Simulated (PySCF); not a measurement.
**C4H14N2OSi2 (SMILES CC(C)O[Si]1(C)N[SiH2]N1): density, localisation and related maps**

Input file:

```
{"job": {"kind": "nmr", "xc": "PBE0", "basis": "pcSseg-1"}, "charge": 0, "multiplicity": 1}
C     -1.981172    -0.173800     1.283233
C     -1.693017    -0.266643    -0.210962
C     -2.809737     0.364188    -1.036647
O     -0.494836     0.397340    -0.521503
Si     1.008922    -0.057281    -0.140767
C      1.227934    -1.941395    -0.191220
N      1.748142     0.731620     1.228127
Si     2.941035     1.588909     0.300303
N      2.148248     0.874373    -1.060779
H     -2.918452    -0.670296     1.520522
H     -1.174759    -0.641521     1.841632
H     -2.041945     0.870424     1.577180
H     -1.588560    -1.325705    -0.489409
H     -2.916309     1.411541    -0.767785
H     -2.567163     0.302438    -2.093932
H     -3.749403    -0.150728    -0.855593
H      2.268068    -2.229966    -0.093641
H      0.856221    -2.342701    -1.129131
H      0.674169    -2.420136     0.611360
H      1.727221     0.520560     2.208165
H      4.303428     1.087277     0.463630
H      2.817903     3.036489     0.428033
H      2.209308     1.061999    -2.041923
```

Command:

```sh
OMP_NUM_THREADS=1 python probes_run.py task.json out
```

Geometry: GFN2-xTB.

The calculation used PySCF 2.14.0, PBE0/pcSseg-1, SCF density, gas phase, non-relativistic.

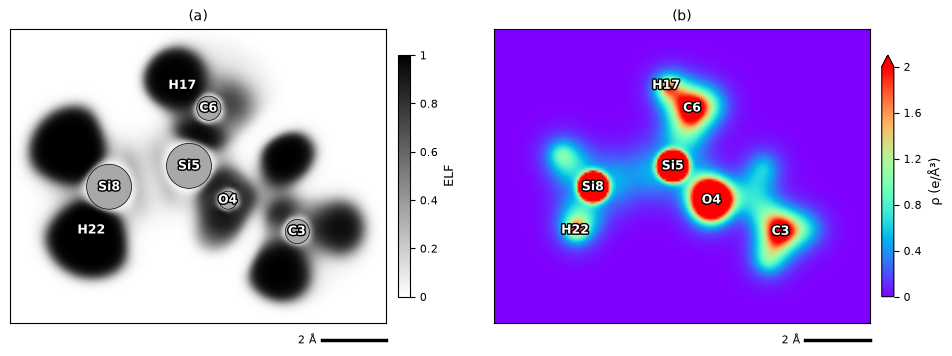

Figure 1. (a) ELF; (b) total electron density on the plane of atoms O4, Si5 and C6. Grey discs cover the atomic cores in the ELF map.

Q: What does the map show?

A:
- The plane passes through C, O, Si and H nuclei.
- Si–O (1.62 Å): ρ is about 1.2 e/Å³ halfway; the ELF peaks at about 0.85 between the atoms (a short, strongly polar bond).
- C–Si (1.90 Å): ρ at the midpoint is about 0.94 e/Å³; the ELF peaks at about 0.95 between the atoms (localised, covalent bonding).
- C–H (1.08 Å): the density is about 2 e/Å³ at the midpoint; the ELF climbs to about 1 towards the hydrogen, as it does in any bond to H: an ordinary covalent bond to hydrogen.
- The ELF also peaks beside O4, away from the bonds: lone-pair regions.

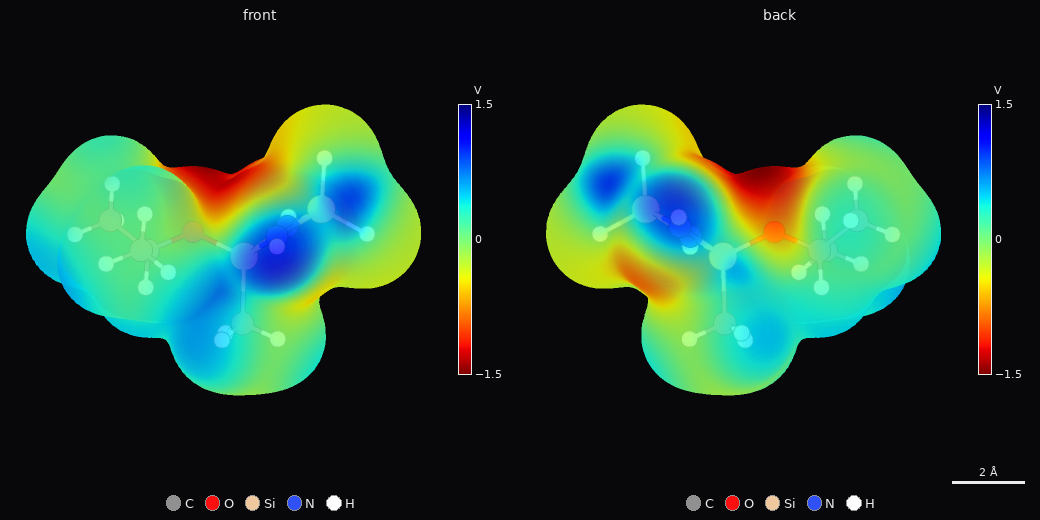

Figure 2. The molecular electrostatic potential painted on the density surface at 0.001 e/bohr³, seen from the front and from behind; red is negative and blue positive.

Q: Which sites attract a positive test charge, and which a negative one?

A: A positive charge is drawn to the negative regions and a negative charge to the positive ones. The most negative region (about −1.4 V, or −32 kcal/mol for a unit charge) lies over O4, the most positive (about +1.1 V, or +25 kcal/mol for a unit charge) over H20 and H23. O4 is a likely acceptor of a hydrogen bond.

Q: What dipole moment does the calculation give?

A: Its dipole moment is 1.60 D.

The PBE0/pcSseg-1 NMR shielding run behind this (23 atoms in its input) needed 2.1 min of wall time on one thread of Arm Neoverse N1, with a peak memory of 1.1 GiB. The host was shared with other jobs, which can slow a run.
